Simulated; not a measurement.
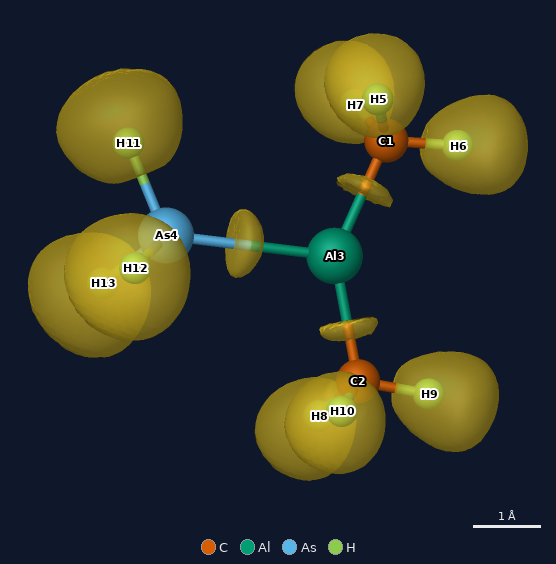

C$_{2}$H$_{9}$AlAs (charge +1). Isosurface of the ELF at 0.9 (yellow), seen at a tilt. Core shells and regions of very low density are left out.

Geometry: B3LYP-D3(BJ)/def2-SVP.

Theory: isolated molecule in a Gaussian basis; Kohn-Sham density functional theory, functional PBE0.

Input file:

```
crystal:
  periodic: [false, false, false]
  atoms:
    - symbol: C
      position_ang: [0.440614, -1.973805, -2.440020]
    - symbol: C
      position_ang: [2.082829, -1.822641, 0.842338]
    - symbol: Al
      position_ang: [1.007764, -1.382479, -0.695968]
    - symbol: As
      position_ang: [-0.115458, 0.936433, -0.215881]
    - symbol: H
      position_ang: [0.725105, -1.249375, -3.222816]
    - symbol: H
      position_ang: [0.896181, -2.944886, -2.693532]
    - symbol: H
      position_ang: [-0.656171, -2.089703, -2.487364]
    - symbol: H
      position_ang: [1.468859, -1.895213, 1.756798]
    - symbol: H
      position_ang: [2.591967, -2.789783, 0.698727]
    - symbol: H
      position_ang: [2.855744, -1.056805, 1.028177]
    - symbol: H
      position_ang: [-1.072317, 1.492789, -1.237518]
    - symbol: H
      position_ang: [0.825219, 2.099232, -0.027961]
    - symbol: H
      position_ang: [-0.935586, 1.033862, 1.044912]
basis:
  gaussian:
    orbitals: def2-TZVPD
total_charge: 1
hamiltonian:
  xc: pbe0
output:
  forces: true
  orbitals: {seedname: orbitals}
```

Run with:

```sh
dft run input.yaml --threads 2 --pin off --max-ram 4350MiB --events-out events.jsonl --progress --plain --runs-dir runs
```

**Describe the localisation domains.**

At this value the surface marks out one region between bonded Al–As atoms (shared pairs), two regions between bonded Al–C atoms (shared pairs) and nine regions around hydrogen nuclei. Along the contacts the grid gives the following. C–Al (1.93 Å): the ELF peaks at about 0.95 between the atoms; a shared but strongly polarised pair. Al–As (2.62 Å): the ELF peaks at about 0.95 between the atoms: a covalent bond.

Time and hardware: the run behind this (13 atoms in its input) took 6.6 s on 2 threads of Intel Xeon Gold 6455B (Sapphire Rapids). The host was shared with other jobs. The program was a development build.
